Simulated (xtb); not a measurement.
# SnPH5S (SMILES [PH2][SnH2][SH]) at 6 levels

We compute a comparison of 6 runs (GFN-FF) of SnPH5S. 

The calculation is run with xtb 6.7.1.

## (1) The structure to begin with

SnPH5S has 8 atoms, charge 0, and is taken as a singlet. As SMILES, `[PH2][SnH2][SH]`. Geometry: a GFN2-xTB relaxation, a rough one for these elements and not checked as a minimum. This is one conformer, not always the lowest.

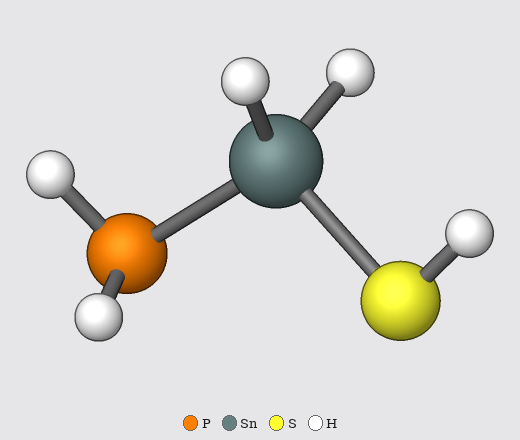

The structure, seen from a chosen angle (phosphorus orange, tin teal, sulfur yellow, hydrogen white).

## (2) The energy at GFN-FF (ALPB chcl3) (run 1)

The input, .CHRG:

```
0
```

The input, .UHF:

```
0
```

The input, start.xyz:

```xyz
8

P     -1.056170     0.791500    -1.644480
Sn     0.509460     0.121790     0.177570
S      0.207450    -2.253100     0.566800
H     -2.166130     0.353160    -0.935020
H     -1.191550     2.091090    -1.175200
H      0.411070     0.892570     1.729140
H      2.162220     0.356290    -0.231100
H      1.123640    -2.353310     1.512290
```

Run with:

```bash
$ xtb start.xyz --alpb chcl3 --gff | tee out.txt
```

The program printed:

```text
* xtb version 6.7.1
[...]
      * Solvation model:               ALPB
        Solvent                        chcl3
[...]
        Solvent mass                       1.1938E+02 g/mol
[...]
         ::                     SUMMARY                     ::
         :::::::::::::::::::::::::::::::::::::::::::::::::::::
         :: total energy              -0.555798575172 Eh    ::
         :: total w/o Gsolv           -0.545130512833 Eh    ::
         :: total w/o Gsasa/hb        -0.545896827338 Eh    ::
         :: gradient norm              0.020510329216 Eh/a0 ::
         ::.................................................::
         :: bond energy               -0.561834194930 Eh    ::
         :: angle energy               0.004183057955 Eh    ::
         :: torsion energy             0.000194263552 Eh    ::
         :: repulsion energy           0.032047516384 Eh    ::
         :: electrostat energy        -0.015607429803 Eh    ::
         :: dispersion energy         -0.004101011545 Eh    ::
         :: HB energy                 -0.000000412291 Eh    ::
         :: XB energy                  0.000000000000 Eh    ::
         :: bonded atm energy         -0.000012302156 Eh    ::
         :: external energy            0.000000000000 Eh    ::
[...]
molecular dipole:
                 x           y           z       tot (Debye)
 q only:        0.171       0.748       0.060       1.957
           -------------------------------------------------
          | TOTAL ENERGY               -0.555798575172 Eh   |
          | GRADIENT NORM               0.020510329216 Eh/α |
           -------------------------------------------------
########################################################################
[WARNING] Runtime exception occurred
-1- gfnff_setup: Could not read topology file.
########################################################################
[...]
```

Standard error:

```text
normal termination of xtb
```

It took 0.021 s on 1 thread of Intel Xeon Platinum 8375C at 2.90GHz (Ice Lake), shared host.

## (3) The energy at GFN-FF (ALPB dmso) (run 2)

The input, geom.xyz:

```xyz
8
start
P     -1.05617     0.79150    -1.64448
Sn     0.50946     0.12179     0.17757
S      0.20745    -2.25310     0.56680
H     -2.16613     0.35316    -0.93502
H     -1.19155     2.09109    -1.17520
H      0.41107     0.89257     1.72914
H      2.16222     0.35629    -0.23110
H      1.12364    -2.35331     1.51229
```

Run with:

```bash
$ xtb geom.xyz --alpb dmso --gff > xtb.out 2> xtb.err
```

The program printed:

```text
* xtb version 6.7.1
[...]
      * Solvation model:               ALPB
        Solvent                        dmso
[...]
        Solvent mass                       7.8130E+01 g/mol
[...]
         ::                     SUMMARY                     ::
         :::::::::::::::::::::::::::::::::::::::::::::::::::::
         :: total energy              -0.554251969130 Eh    ::
         :: total w/o Gsolv           -0.545129432633 Eh    ::
         :: total w/o Gsasa/hb        -0.545599914057 Eh    ::
         :: gradient norm              0.020130500457 Eh/a0 ::
         ::.................................................::
         :: bond energy               -0.561834194930 Eh    ::
         :: angle energy               0.004183057955 Eh    ::
         :: torsion energy             0.000194263552 Eh    ::
         :: repulsion energy           0.032047516384 Eh    ::
         :: electrostat energy        -0.015606349602 Eh    ::
         :: dispersion energy         -0.004101011545 Eh    ::
         :: HB energy                 -0.000000412291 Eh    ::
         :: XB energy                  0.000000000000 Eh    ::
         :: bonded atm energy         -0.000012302156 Eh    ::
         :: external energy            0.000000000000 Eh    ::
[...]
molecular dipole:
                 x           y           z       tot (Debye)
 q only:        0.165       0.708       0.077       1.859
           -------------------------------------------------
          | TOTAL ENERGY               -0.554251969130 Eh   |
          | GRADIENT NORM               0.020130500457 Eh/α |
           -------------------------------------------------
########################################################################
[WARNING] Runtime exception occurred
-1- gfnff_setup: Could not read topology file.
########################################################################
[...]
```

Standard error:

```text
normal termination of xtb
```

Wall time 0.017 s (1 thread of Intel Xeon Platinum 8375C at 2.90GHz (Ice Lake), shared host).

Runs 3 to 5 aren't shown in full; the table further down has their settings and results.

## (4) The energy at GFN-FF (ALPB water) (run 6)

.CHRG is that of step 2.

.UHF is that of step 2.

geom.xyz, as its differences from that of step 3:

```diff
@@ -1,3 +1,3 @@
 8
-start
+
 P     -1.05617     0.79150    -1.64448
```

Run with:

```bash
$ xtb geom.xyz --gfnff --sp --alpb water > xtb.out
```

The program printed:

```text
* xtb version 6.7.1
[...]
      * Solvation model:               ALPB
        Solvent                        water
[...]
        Solvent mass                       1.8000E+01 g/mol
[...]
         ::                     SUMMARY                     ::
         :::::::::::::::::::::::::::::::::::::::::::::::::::::
         :: total energy              -0.546727427519 Eh    ::
         :: total w/o Gsolv           -0.544824010457 Eh    ::
         :: total w/o Gsasa/hb        -0.546267936602 Eh    ::
         :: gradient norm              0.019545329383 Eh/a0 ::
         ::.................................................::
         :: bond energy               -0.561834194930 Eh    ::
         :: angle energy               0.004183057955 Eh    ::
         :: torsion energy             0.000194263552 Eh    ::
         :: repulsion energy           0.032047516384 Eh    ::
         :: electrostat energy        -0.015300927427 Eh    ::
         :: dispersion energy         -0.004101011545 Eh    ::
         :: HB energy                 -0.000000412291 Eh    ::
         :: XB energy                  0.000000000000 Eh    ::
         :: bonded atm energy         -0.000012302156 Eh    ::
         :: external energy            0.000000000000 Eh    ::
[...]
molecular dipole:
                 x           y           z       tot (Debye)
 q only:        0.184       0.794       0.099       2.087
           -------------------------------------------------
          | TOTAL ENERGY               -0.546727427519 Eh   |
          | GRADIENT NORM               0.019545329383 Eh/α |
           -------------------------------------------------
########################################################################
[WARNING] Runtime exception occurred
-1- gfnff_setup: Could not read topology file.
########################################################################
[...]
```

Standard error:

```text
normal termination of xtb
```

Wall time 0.021 s (1 thread of Intel Xeon Platinum 8375C at 2.90GHz (Ice Lake), shared host).

## (5) All runs side by side

```csv
run,level,energy (Eh),dipole moment (D),dispersion energy (kJ/mol),solvation energy (kJ/mol),wall time
1,GFN-FF (ALPB chcl3),-0.555799,1.96,-10.77,-28.0,0.021 s
2,GFN-FF (ALPB dmso),-0.554252,1.86,-10.77,-24.0,0.017 s
3,GFN-FF (ALPB ethanol),-0.553392,1.94,-10.77,-21.8,0.021 s
4,GFN-FF (ALPB hexane),-0.553341,1.81,-10.77,-21.4,0.021 s
5,GFN-FF (ALPB phenol),-0.553562,2.31,-10.77,-23.3,0.017 s
6,GFN-FF (ALPB water),-0.546727,2.09,-10.77,-5.0,0.021 s
```

## (6) Outcome

| quantity | value |
| --- | --- |
| run 6: steric energy (arbitrary zero) | -0.54673 Eh |
| run 6: dipole moment (from atomic charges) | 2.09 D |
| run 6: dispersion energy | -10.77 kJ/mol |
| run 6: solvent term in the energy | -5.0 kJ/mol |

In words: Over the runs the total energy spans 0.247 eV. All runs together took 0.12 s, the longest 0.021 s.
